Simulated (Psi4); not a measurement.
Run report: C$_{2}$H$_{6}$AlF, single-point calculation (part 1 of 2)

The run: single-point calculation of C$_{2}$H$_{6}$AlF. Method and program: CAM-B3LYP/def2-SVP, UKS (Psi4 1.11).

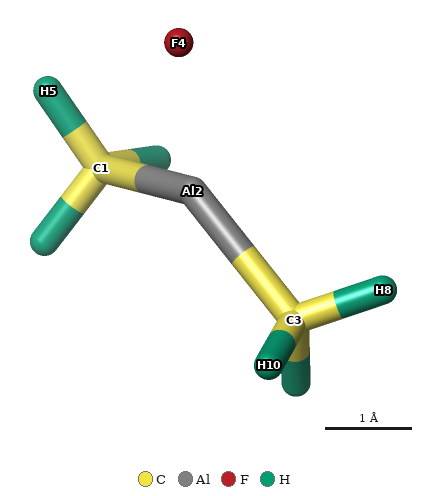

Figure 1. The input geometry (stick view, seen at a tilt; atoms are numbered from 1 in the order of the input). Sticks mark near contacts.

## The input (c2h6alf.inp)
```
memory 1600 MB

molecule m {
  0 1
  C     -0.187362     1.990232    -0.400014
  Al     0.090738     0.132332     0.094186
  C      1.174038    -0.515468     1.570686
  F     -1.047300    -1.600600    -1.281300
  H     -0.805062     2.094732    -1.294414
  H     -0.674662     2.541032     0.411686
  H      0.766438     2.494932    -0.585314
  H      0.568738    -1.099068     2.271686
  H      1.649138     0.293832     2.130486
  H      1.962538    -1.184668     1.211886
  symmetry c1
}

set basis def2-SVP
set reference uks
set guess_mix true

set reference uhf
set stability_analysis follow
set max_attempts 5
energy("scf")
set reference uks
set stability_analysis none
set guess read
set guess_mix false

energy_value, wavefunction = energy("cam-b3lyp", return_wfn=True)
```

Hardware: 1 thread of Intel Xeon (Granite Rapids), 32 GiB of memory available, shared host.

Run as:
```bash
psi4 c2h6alf.inp c2h6alf.out -n 1
```

## Output
```
Psi4 1.11 release

   => Loading Basis Set <=

    Name: DEF2-SVP
    Role: ORBITAL
    Keyword: BASIS

         ---------------------------------------------------------
                                   SCF
                              UHF Reference
                        1 Threads,   1525 MiB Core
         ---------------------------------------------------------

  ==> Geometry <==

    Molecular point group: c1
    Full point group: C1

    Geometry (in Angstrom), charge = 0, multiplicity = 1:

       Center              X                  Y                   Z               Mass
    ------------   -----------------  -----------------  -----------------  -----------------
         C           -0.159550703913     2.042320625277    -0.352993163203    12.000000000000
         AL           0.118549296087     0.184420625277     0.141206836797    26.981538530000
         C            1.201849296087    -0.463379374723     1.617706836797    12.000000000000
         F           -1.019488703913    -1.548511374723    -1.234279163203    18.998403162730
         H           -0.777250703913     2.146820625277    -1.247393163203     1.007825032230
         H           -0.646850703913     2.593120625277     0.458706836797     1.007825032230
         H            0.794249296087     2.547020625277    -0.538293163203     1.007825032230
         H            0.596549296087    -1.046979374723     2.318706836797     1.007825032230
         H            1.676949296087     0.345920625277     2.177506836797     1.007825032230
         H            1.990349296087    -1.132579374723     1.258906836797     1.007825032230

  Running in c1 symmetry.

  Rotational constants: A =      0.16490  B =      0.11763  C =      0.07043 [cm^-1]
  Rotational constants: A =   4943.49746  B =   3526.48563  C =   2111.49591 [MHz]
  Nuclear repulsion =  136.118107660762576

  Charge       = 0
  Multiplicity = 1
  Electrons    = 40
  Nalpha       = 20
  Nbeta        = 20

  ==> Algorithm <==

  SCF Algorithm Type is DF.
  DIIS enabled.
  MOM disabled.
  Fractional occupation disabled.
  Guess Type is SAD.
  Energy threshold   = 1.00e-06
  Density threshold  = 1.00e-06
  Integral threshold = 1.00e-12

  ==> Primary Basis <==

  Basis Set: DEF2-SVP
    Blend: DEF2-SVP
    Number of shells: 44
    Number of basis functions: 90
    Number of Cartesian functions: 94
    Spherical Harmonics?: true
    Max angular momentum: 2

   => Loading Basis Set <=

    Name: (DEF2-SVP AUX)
    Role: JKFIT
    Keyword: DF_BASIS_SCF

  ==> Integral Setup <==

  DFHelper Memory: AOs need 0.030 GiB; user supplied 1.118 GiB.
  SCF_SUBTYPE=INCORE selected. In-core MEM_DF algorithm will be used.
  Using in-core AOs.

  ==> MemDFJK: Density-Fitted J/K Matrices <==

    J tasked:                   Yes
    K tasked:                   Yes
    wK tasked:                   No
    Memory [MiB]:              1144
    Algorithm:                 Core
    Schwarz Cutoff:           1E-12
    Mask sparsity (%):       4.4691
    Fitting Condition:        1E-10

   => Auxiliary Basis Set <=

  Basis Set: (DEF2-SVP AUX)
    Blend: DEF2-UNIVERSAL-JKFIT
    Number of shells: 149
    Number of basis functions: 463
    Number of Cartesian functions: 546
    Spherical Harmonics?: true
    Max angular momentum: 4

  Minimum eigenvalue in the overlap matrix is 1.3658614395E-02.
  Reciprocal condition number of the overlap matrix is 2.5433995752E-03.
    Using symmetric orthogonalization.

  ==> Pre-Iterations <==

  SCF Guess: Superposition of Atomic Densities via on-the-fly atomic UHF (no occupation information).

   -------------------------
    Irrep   Nso     Nmo
   -------------------------
     A         90      90
   -------------------------
    Total      90      90
   -------------------------

  ==> Iterations <==

                           Total Energy        Delta E     RMS |[F,P]|

   @DF-UHF iter SAD:  -418.90381359823573   -4.18904e+02   0.00000e+00
  Mixing beta HOMO/LUMO orbitals (20,21)
   @DF-UHF iter   1:  -420.13424646591244   -1.23043e+00   7.03528e-03 DIIS/ADIIS
   @DF-UHF iter   2:  -419.69540358226095    4.38843e-01   1.11436e-02 DIIS/ADIIS
   @DF-UHF iter   3:  -420.01059464613064   -3.15191e-01   1.06570e-02 DIIS/ADIIS
   @DF-UHF iter   4:  -420.31378401198282   -3.03189e-01   1.88464e-03 DIIS/ADIIS
   @DF-UHF iter   5:  -420.33572528662688   -2.19413e-02   4.18441e-04 DIIS/ADIIS
   @DF-UHF iter   6:  -420.33907249595757   -3.34721e-03   2.02842e-04 DIIS/ADIIS
   @DF-UHF iter   7:  -420.33941700087843   -3.44505e-04   6.04599e-05 DIIS
   @DF-UHF iter   8:  -420.33945773178561   -4.07309e-05   2.02513e-05 DIIS
   @DF-UHF iter   9:  -420.33946133708309   -3.60530e-06   6.24025e-06 DIIS
   @DF-UHF iter  10:  -420.33946182666119   -4.89578e-07   1.72226e-06 DIIS
   @DF-UHF iter  11:  -420.33946188362330   -5.69621e-08   5.97630e-07 DIIS
  Energy and wave function converged.

    Wavefunction stable under totally symmetric rotations.
    Lowest totally symmetric eigenvalue: 0.074356
    Lowest UHF->UHF stability eigenvalues:
       A 0.074356

    Stability analysis over.

  ==> Post-Iterations <==

   @Spin Contamination Metric:   1.295079244E-08
   @S^2 Expected:                0.000000000E+00
   @S^2 Observed:                1.295079244E-08
   @S   Expected:                0.000000000E+00
   @S   Observed:                0.000000000E+00

    Orbital Energies [Eh]
    ---------------------

    Alpha Occupied:

       1A    -58.528809     2A    -26.102108     3A    -11.238822
       4A    -11.238288     5A     -4.956141     6A     -3.275231
       7A     -3.271388     8A     -3.270929     9A     -1.316606
      10A     -0.951900    11A     -0.940865    12A     -0.582184
      13A     -0.577533    14A     -0.571679    15A     -0.570810
      16A     -0.542424    17A     -0.457179    18A     -0.455677
      19A     -0.440124    20A     -0.437605

    Alpha Virtual:

      21A      0.050434    22A      0.064650    23A      0.130888
      24A      0.167834    25A      0.226364    26A      0.232745
      27A      0.237651    28A      0.244269    29A      0.261370
      30A      0.278209    31A      0.286686    32A      0.469705
      33A      0.498792    34A      0.513309    35A      0.520801
      36A      0.550085    37A      0.579863    38A      0.642034
      39A      0.660522    40A      0.709890    41A      0.737889
      42A      0.763111    43A      0.766406    44A      0.863834
      45A      0.867795    46A      0.894368    47A      0.899770
      48A      0.908160    49A      0.912236    50A      0.972634
      51A      1.024590    52A      1.080659    53A      1.088295
      54A      1.432529    55A      1.451274    56A      1.477772
      57A      1.505961    58A      1.623861    59A      1.625927
      60A      1.700668    61A      1.788196    62A      1.788867
      63A      1.853704    64A      2.007426    65A      2.009711
      66A      2.010885    67A      2.022052    68A      2.073722
      69A      2.123018    70A      2.221421    71A      2.225706
      72A      2.243042    73A      2.265370    74A      2.533786
      75A      2.559920    76A      2.719088    77A      2.721852
      78A      2.736530    79A      2.739094    80A      3.001356
      81A      3.006219    82A      3.252470    83A      3.253371
      84A      3.261641    85A      3.266175    86A      3.642818
      87A      3.648084    88A      3.648426    89A      3.648452
      90A      3.660518

    Beta Occupied:

       1A    -58.528809     2A    -26.102102     3A    -11.238824
       4A    -11.238287     5A     -4.956141     6A     -3.275231
       7A     -3.271389     8A     -3.270929     9A     -1.316590
      10A     -0.951901    11A     -0.940866    12A     -0.582185
      13A     -0.577533    14A     -0.571679    15A     -0.570810
      16A     -0.542425    17A     -0.457175    18A     -0.455671
      19A     -0.440124    20A     -0.437566

    Beta Virtual:

      21A      0.050432    22A      0.064650    23A      0.130888
      24A      0.167833    25A      0.226364    26A      0.232744
      27A      0.237651    28A      0.244268    29A      0.261370
      30A      0.278208    31A      0.286684    32A      0.469704
      33A      0.498792    34A      0.513306    35A      0.520800
      36A      0.550081    37A      0.579862    38A      0.642033
      39A      0.660521    40A      0.709889    41A      0.737889
      42A      0.763111    43A      0.766406    44A      0.863833
      45A      0.867795    46A      0.894367    47A      0.899770
      48A      0.908160    49A      0.912237    50A      0.972633
      51A      1.024589    52A      1.080659    53A      1.088295
      54A      1.432529    55A      1.451274    56A      1.477772
      57A      1.505962    58A      1.623868    59A      1.625930
      60A      1.700672    61A      1.788196    62A      1.788867
      63A      1.853718    64A      2.007426    65A      2.009712
      66A      2.010885    67A      2.022052    68A      2.073722
      69A      2.123018    70A      2.221420    71A      2.225706
      72A      2.243042    73A      2.265370    74A      2.533786
      75A      2.559920    76A      2.719088    77A      2.721852
      78A      2.736530    79A      2.739094    80A      3.001356
      81A      3.006219    82A      3.252470    83A      3.253371
      84A      3.261641    85A      3.266175    86A      3.642829
      87A      3.648095    88A      3.648429    89A      3.648455
      90A      3.660531

    Final Occupation by Irrep:
              A
    DOCC [    20 ]
    SOCC [     0 ]
    NA   [    20 ]
    NB   [    20 ]

  @DF-UHF Final Energy:  -420.33946188362330

   => Energetics <=

    Nuclear Repulsion Energy =            136.1181076607625755
    One-Electron Energy =                -853.4626693893828815
    Two-Electron Energy =                 297.0050998449970052
    Total Energy =                       -420.3394618836233008

  UHF NO Occupations:
  HONO-2 :   18  A 2.0000000
  HONO-1 :   19  A 2.0000000
  HONO-0 :   20  A 2.0000000
  LUNO+0 :   21  A 0.0000000
  LUNO+1 :   22  A 0.0000000
  LUNO+2 :   23  A 0.0000000
  LUNO+3 :   24  A 0.0000000

Computation Completed

Properties will be evaluated at   0.000000,   0.000000,   0.000000 [a0]

Properties computed using the SCF density matrix

 Multipole Moments:

 ------------------------------------------------------------------------------------
     Multipole            Electronic (a.u.)      Nuclear  (a.u.)        Total (a.u.)
 ------------------------------------------------------------------------------------

 L = 1.  Multiply by 2.5417464519 to convert [e a0] to [Debye]
 Dipole X            :         -3.1076017            4.2585542            1.1509525
 Dipole Y            :         -4.6503645            6.4020841            1.7517196
 Dipole Z            :         -3.7936549            5.1846516            1.3909967
 Magnitude           :                                                    2.5155686

 ------------------------------------------------------------------------------------

	total time  =          2 seconds =       0.03 minutes

   => Loading Basis Set <=

    Name: DEF2-SVP
    Role: ORBITAL
    Keyword: BASIS

         ---------------------------------------------------------
                                   SCF
                              UKS Reference
                        1 Threads,   1525 MiB Core
         ---------------------------------------------------------

  ==> Geometry <==

    Molecular point group: c1
    Full point group: C1

    Geometry (in Angstrom), charge = 0, multiplicity = 1:
```

Run time: the Psi4 run behind this (10 atoms in its input) took 8.4 s of wall time on one thread of Intel Xeon 6975P-C (Granite Rapids). The machine was shared with other jobs.
